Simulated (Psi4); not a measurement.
## Single-point calculation, with input and output: CuPH₄

System: CuPH₄ (Cu(PH3)H), SMILES [H][Cu]<-[PH3].
Method: SCS(N)-MP2/pcSseg-1, RHF, sfX2C (Psi4 1.11).

The run did not end well. The geometry comes from this level: GFN2-xTB.

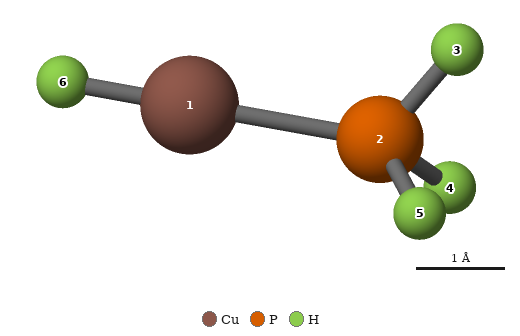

Fig. 1: The input geometry (ball-and-stick view, seen at a tilt; atoms are numbered from 1 in the order of the input). Sticks mark near contacts.

### Input (calc.inp)
```
memory 1600 mb

molecule mol {
  0 1
  Cu     0.002430     0.011570    -1.604250
  P      0.002060     0.001380     0.629190
  H      0.764920    -0.902690     1.347910
  H     -1.158390    -0.223770     1.349940
  H      0.391290     1.101950     1.370540
  H     -0.002310     0.011560    -3.093330
}

set {
  basis pcSseg-1
  reference rhf
  scf_type direct
  diis false
  diis_max_vecs 20
  freeze_core false
  maxiter 60
  relativistic x2c
}

energy("scs(n)-mp2")
```

Launched with:
```bash
psi4 -i calc.inp -o calc.out -n 1
```

### What the program printed
```
Psi4 1.11 release

Relativistic analytic gradients are not implemented yet, re-routing to finite differences.

   => Loading Basis Set <=

    Name: PCSSEG-1
    Role: ORBITAL
    Keyword: BASIS

         ---------------------------------------------------------
                                   SCF
                              RHF Reference
                        1 Threads,   1525 MiB Core
         ---------------------------------------------------------

  ==> Geometry <==

    Molecular point group: c1
    Full point group: C1

    Geometry (in Angstrom), charge = 0, multiplicity = 1:

       Center              X                  Y                   Z               Mass
    ------------   -----------------  -----------------  -----------------  -----------------
         CU           0.000263251904     0.003832311380    -0.782439457338    62.929597720000
         P           -0.000106748096    -0.006357688620     1.451000542662    30.973761998420
         H            0.762753251904    -0.910427688620     2.169720542662     1.007825032230
         H           -1.160556748096    -0.231507688620     2.171750542662     1.007825032230
         H            0.389123251904     1.094212311380     2.192350542662     1.007825032230
         H           -0.004476748096     0.003822311380    -2.271519457338     1.007825032230

  Running in c1 symmetry.

  Rotational constants: A =      4.02136  B =      0.13445  C =      0.13445 [cm^-1]
  Rotational constants: A = 120557.28051  B =   4030.81628  C =   4030.79134 [MHz]
  Nuclear repulsion =  148.284566554973424

  Charge       = 0
  Multiplicity = 1
  Electrons    = 48
  Nalpha       = 24
  Nbeta        = 24

  ==> Algorithm <==

  SCF Algorithm Type is DIRECT.
  DIIS disabled.
  MOM disabled.
  Fractional occupation disabled.
  Guess Type is SAD.
  Energy threshold   = 1.00e-08
  Density threshold  = 1.00e-08
  Integral threshold = 1.00e-12

  ==> Primary Basis <==

  Basis Set: PCSSEG-1
    Blend: PCSSEG-1
    Number of shells: 37
    Number of basis functions: 89
    Number of Cartesian functions: 96
    Spherical Harmonics?: true
    Max angular momentum: 3

   => Loading Basis Set <=

    Name: (PCSSEG-1 AUX)
    Role: JKFIT
    Keyword: DF_BASIS_SCF

   => Loading Basis Set <=

    Name: (PCSSEG-1 AUX)
    Role: DECON
    Keyword: BASIS_RELATIVISTIC

  Starting with a DF guess...

  ==> Integral Setup <==

  DFHelper Memory: AOs need 0.029 GiB; user supplied 1.118 GiB.
  SCF_SUBTYPE=INCORE selected. In-core MEM_DF algorithm will be used.
  Using in-core AOs.

  ==> MemDFJK: Density-Fitted J/K Matrices <==

    J tasked:                   Yes
    K tasked:                   Yes
    wK tasked:                   No
    Memory [MiB]:              1144
    Algorithm:                 Core
    Schwarz Cutoff:           1E-12
    Mask sparsity (%):       7.1708
    Fitting Condition:        1E-10

   => Auxiliary Basis Set <=

  Basis Set: (PCSSEG-1 AUX)
    Blend: DEF2-UNIVERSAL-JKFIT
    Number of shells: 120
    Number of basis functions: 464
    Number of Cartesian functions: 612
    Spherical Harmonics?: true
    Max angular momentum: 6

 OEINTS: Using relativistic (X2C) overlap, kinetic, and potential integrals.
         ------------------------------------------------------------
         Spin-Free X2C Integrals at the One-Electron Level (SFX2C-1e)
         ------------------------------------------------------------

  ==> X2C Options <==

    Computational Basis: PCSSEG-1
    X2C Basis: (PCSSEG-1 AUX)
    The X2C Hamiltonian will be computed in the X2C Basis

    Comparing only 89 out of 165 elements of H_Dirac

    The 1-norm of |H_X2C - H_Dirac| is: 253.680009509779

    WARNING: The X2C and Dirac Hamiltonians have substatially different eigenvalues!
             This is probably caused by the recontraction of the basis set.

  Minimum eigenvalue in the overlap matrix is 1.3909922978E-02.
  Reciprocal condition number of the overlap matrix is 3.1155802562E-03.
    Using symmetric orthogonalization.

  ==> Pre-Iterations <==

  SCF Guess: Superposition of Atomic Densities via on-the-fly atomic UHF (no occupation information).

   -------------------------
    Irrep   Nso     Nmo
   -------------------------
     A         89      89
   -------------------------
    Total      89      89
   -------------------------

  ==> Iterations <==

                           Total Energy        Delta E     RMS |[F,P]|

   @DF-RHF iter SAD: -1990.55024132583094   -1.99055e+03   0.00000e+00
   @DF-RHF iter   1: -1991.29159862233587   -7.41357e-01   4.57040e-02 ADIIS
   @DF-RHF iter   2: -1953.26102196922943    3.80306e+01   8.63353e-02 ADIIS
   @DF-RHF iter   3: -1992.81650758621026   -3.95555e+01   3.38325e-02 ADIIS
   @DF-RHF iter   4: -1993.88415412051813   -1.06765e+00   1.24445e-02 ADIIS
   @DF-RHF iter   5: -1993.92457311627049   -4.04190e-02   1.08277e-02 ADIIS
   @DF-RHF iter   6: -1994.05823879224045   -1.33666e-01   1.29140e-03 ADIIS
   @DF-RHF iter   7: -1994.05673524830013    1.50354e-03   1.86903e-03 ADIIS
   @DF-RHF iter   8: -1994.06049950842998   -3.76426e-03   4.89995e-04 ADIIS
   @DF-RHF iter   9: -1994.06074540130248   -2.45893e-04   1.23809e-04 ADIIS
[... 41 lines of further cycles ...]
   @DF-RHF iter  51: -1994.06081330753250    1.00638e-07   1.32185e-05
   @DF-RHF iter  52: -1994.06081307385534    2.33677e-07   1.99560e-05
   @DF-RHF iter  53: -1994.06081254467108    5.29184e-07   2.98725e-05
   @DF-RHF iter  54: -1994.06081135396880    1.19070e-06   4.48563e-05
   @DF-RHF iter  55: -1994.06080866723573    2.68673e-06   6.73009e-05
   @DF-RHF iter  56: -1994.06080263719855    6.03004e-06   1.00951e-04 ADIIS
   @DF-RHF iter  57: -1994.06081345028861   -1.08131e-05   6.65175e-06
   @DF-RHF iter  58: -1994.06081339231446    5.79741e-08   9.90818e-06
   @DF-RHF iter  59: -1994.06081326103458    1.31280e-07   1.49066e-05
   @DF-RHF iter  60: -1994.06081296497086    2.96064e-07   2.23451e-05

PsiException: Could not converge SCF iterations in 60 iterations.

PsiException: Could not converge SCF DF preiterations in 60 iterations.

psi4.driver.p4util.exceptions.SCFConvergenceError: Could not converge SCF DF preiterations in 60 iterations.

Printing out the relevant lines from the Psithon --> Python processed input file:
    core.set_global_option("DIIS", "false")
    core.set_global_option("DIIS_MAX_VECS", 20)
    core.set_global_option("FREEZE_CORE", "false")
    core.set_global_option("MAXITER", 60)
    core.set_global_option("RELATIVISTIC", "x2c")
--> energy("scs(n)-mp2")

!------------------------------------------------------------!
!                                                            !
!  Could not converge SCF DF preiterations in 60 iterations. !
!                                                            !
!------------------------------------------------------------!

    Psi4 run time: 0:00:03.43
```

### Outcome

- outcome: not converged
- hardware: 1 thread of AMD EPYC (Zen 3), 64 GiB of memory available, shared host
- wall time: 5.1 s
- peak memory: 0.24 GiB

### Diagnosis

Settings chosen away from the usual ones: diis set to false; diis_max_vecs set to 20; freeze_core set to false. The run did not converge: “Could not converge SCF DF preiterations in 60 iterations.” Its last values are not results.
